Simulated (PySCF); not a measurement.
# C$_{5}$H$_{7}$FO$_{3}$: excited-state calculation

The run: excited-state calculation of C$_{5}$H$_{7}$FO$_{3}$. Method and program: TDA CAM-B3LYP/def2-SVPD, vertical, gas phase, core orbitals frozen in the response (PySCF 2.14.0).

The geometry comes from this level: GFN2-xTB. It belongs to a series of runs on one base structure; here: CAM-B3LYP/def2-SVPD; 6 states, TDA; grid level 3; guess huckel.

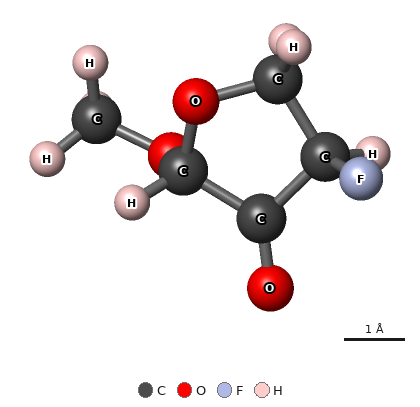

**Figure 1.** The structure as given in the input (ball-and-stick view, seen at a tilt).

The input:
```
{"job": {"kind": "uv", "xc": "CAM-B3LYP", "basis": "def2-SVPD", "nstates": 6, "ntriplets": 5, "tda": true, "grid": 3, "scf": {"guess": "huckel"}}, "charge": 0, "multiplicity": 1}
C      2.407186    -0.458512     0.459203
O      1.176335    -0.761014    -0.173092
C      0.441055     0.371433    -0.536403
O     -0.103776     1.050198     0.557539
C     -1.315148     0.407569     0.931092
C     -1.932317    -0.151129    -0.351130
F     -2.952756     0.646282    -0.811927
C     -0.761068    -0.139003    -1.345675
O     -0.783200    -0.448540    -2.493775
H      2.848115    -1.416985     0.721569
H      3.069605     0.082734    -0.223938
H      2.247152     0.141085     1.359345
H      1.058754     1.085725    -1.100610
H     -1.108193    -0.402073     1.640251
H     -1.952698     1.160346     1.395738
H     -2.346646    -1.159173    -0.244359
```

The first line tells a small driver script what to run in PySCF; the rest is the geometry in Å.

Hardware: 1 CPU thread, shared host.

Launched with:
```bash
OMP_NUM_THREADS=1 python <driver script> task.json out
```

Log:
```
final grid: 195760 points
cycle   1  E = -510.5577918655  dE =  4.574e+00  |g| = 6.977e+00  |ddm| = 1.627e+01
cycle   2  E = -492.3496765948  dE =  1.821e+01  |g| = 8.053e+00  |ddm| = 9.308e+01
cycle   3  E = -517.0729184659  dE = -2.472e+01  |g| = 3.310e+00  |ddm| = 9.501e+01
cycle   4  E = -519.0024294586  dE = -1.930e+00  |g| = 1.860e+00  |ddm| = 1.037e+01
cycle   5  E = -519.5693088044  dE = -5.669e-01  |g| = 7.109e-01  |ddm| = 2.736e+00
cycle   6  E = -519.6546754956  dE = -8.537e-02  |g| = 2.246e-01  |ddm| = 1.059e+00
cycle   7  E = -519.6653248860  dE = -1.065e-02  |g| = 5.817e-02  |ddm| = 3.819e-01
cycle   8  E = -519.6659563660  dE = -6.315e-04  |g| = 2.500e-02  |ddm| = 9.951e-02
cycle   9  E = -519.6660947755  dE = -1.384e-04  |g| = 8.056e-03  |ddm| = 4.067e-02
cycle  10  E = -519.6661099717  dE = -1.520e-05  |g| = 3.203e-03  |ddm| = 1.461e-02
cycle  11  E = -519.6661130657  dE = -3.094e-06  |g| = 1.143e-03  |ddm| = 8.070e-03
cycle  12  E = -519.6661133802  dE = -3.145e-07  |g| = 3.610e-04  |ddm| = 2.139e-03
cycle  13  E = -519.6661134042  dE = -2.394e-08  |g| = 1.949e-04  |ddm| = 7.348e-04
cycle  14  E = -519.6661134148  dE = -1.066e-08  |g| = 3.491e-05  |ddm| = 3.896e-04
cycle  15  E = -519.6661134156  dE = -7.818e-10  |g| = 1.321e-05  |ddm| = 1.360e-04
converged SCF energy = -519.6661134156

Static polarisability (au): isotropic 68.115, principal 57.362 70.399 76.585

Singlet excitations
state   eV       nm        f      main configurations
  1   3.8710    320.3   0.00054   H->L 0.93
  2   6.0917    203.5   0.00223   H-1->L 0.96
  3   6.3149    196.3   0.00124   H-2->L 0.93
  4   7.2255    171.6   0.00296   H-3->L 0.91
  5   7.6473    162.1   0.00675   H->L+1 0.33, H-4->L 0.33, H-6->L 0.11
  6   7.7082    160.8   0.00286   H->L+1 0.40, H-4->L 0.34

Triplet excitations (Tamm-Dancoff, eV): 3.2775 5.7529 6.0255 6.1872 6.9960
```

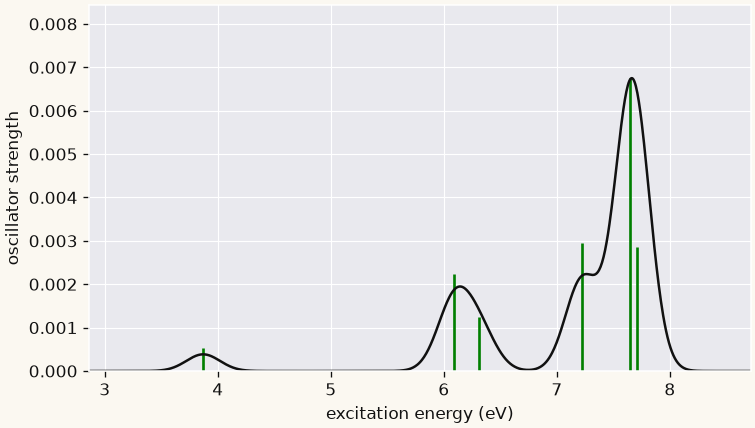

**Figure 2.** Computed excitations as sticks (degenerate states added up, dark ones marked on the axis), with a Gaussian envelope of 0.35 eV full width at half maximum, scaled to the tallest. Of the 6 states the lowest lies at 3.87 eV (f = 0.001); the strongest line is at 7.65 eV, or 162 nm (f = 0.007).

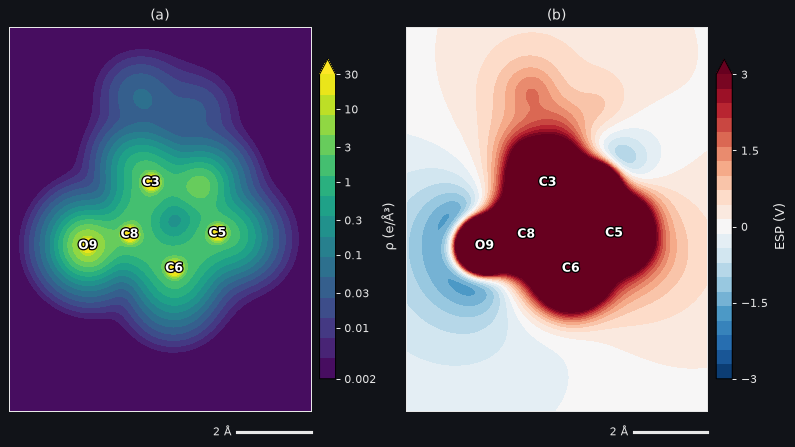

**Figure 3.** (a) electron density; (b) molecular electrostatic potential on the plane of atoms C3, C8 and O9. C–O (1.19 Å): ρ is about 3.5 e/Å³ halfway. C–C (1.53 Å): ρ is about 1.7 e/Å³ halfway.

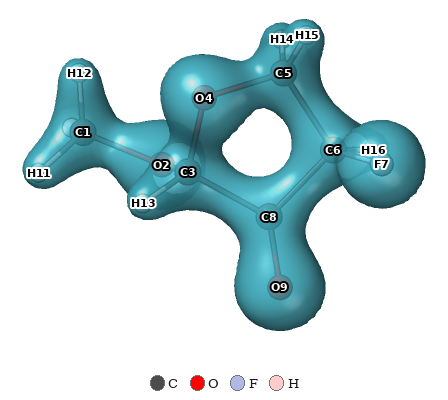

**Figure 4.** Isosurface of the total electron density at 1 e/Å³ (cyan), seen at a tilt. At this value the surface is in one piece. On the grid the lowest density along these lines, outside the cores, is 3 e/Å³ (C–O, 1.19 Å), 1.6 e/Å³ (C–F, 1.37 Å), 1.7 e/Å³ (C–C, 1.53 Å) and 1.9 e/Å³ (C–H, 1.09 Å).

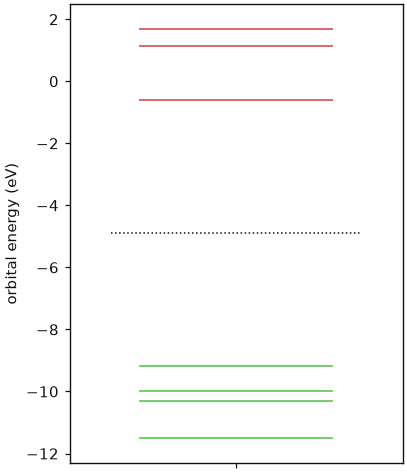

**Figure 5.** Orbital energies near the frontier; the dotted line parts filled from empty levels, and levels within 0.02 eV of each other stand side by side. Highest filled −9.19 eV, lowest empty −0.62 eV, 8.57 eV apart.

Results in brief:

| quantity | value |
| --- | --- |
| outcome | converged |
| total energy | −519.666113 hartree |
| HOMO | −9.19 eV |
| LUMO | −0.62 eV |
| dipole moment | 3.44 D |
| mean polarisability | 68.12 a.u. |
| lowest singlet excitation | 3.87 eV |
| wall time | 99 s |
| peak memory | 1.2 GiB |

Settings chosen away from the usual ones: CAM-B3LYP/def2-SVPD; 6 states, TDA; grid level 3; guess huckel.

Hardware used: one thread of Intel Xeon Platinum 8375C. The machine was shared with other jobs.
